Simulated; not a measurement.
```xyz
7
charge 0, multiplicity 1
Li    0.0017   -0.4860    0.2345
O    -0.2068   -2.4151    1.0028
C    -0.3191   -3.4574    1.4178
C     0.1995    1.3323   -0.4887
H     1.2490    1.6408   -0.5993
H    -0.2699    2.1010    0.1420
H    -0.2505    1.4517   -1.4848
```

Work out the structure from the coordinates.

The molecule is C2H3LiO. Coordination: 1 Li linear; 1 O linear; 1 C tetrahedral.

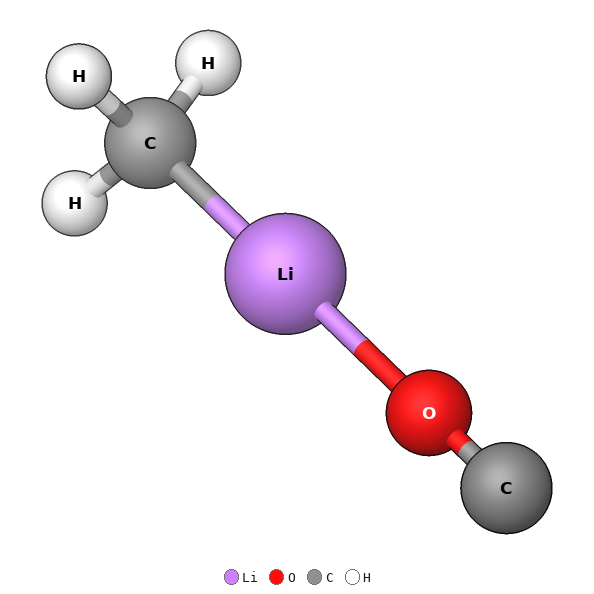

Simulated data, not a measurement (program: the program).

Cost: the PBE0-D4/def2-TZVPP run behind this (7 atoms in its input) took 1.5 s (wall time) on 2 threads of Arm Neoverse V2. The host was shared with other jobs. The program was a development build.
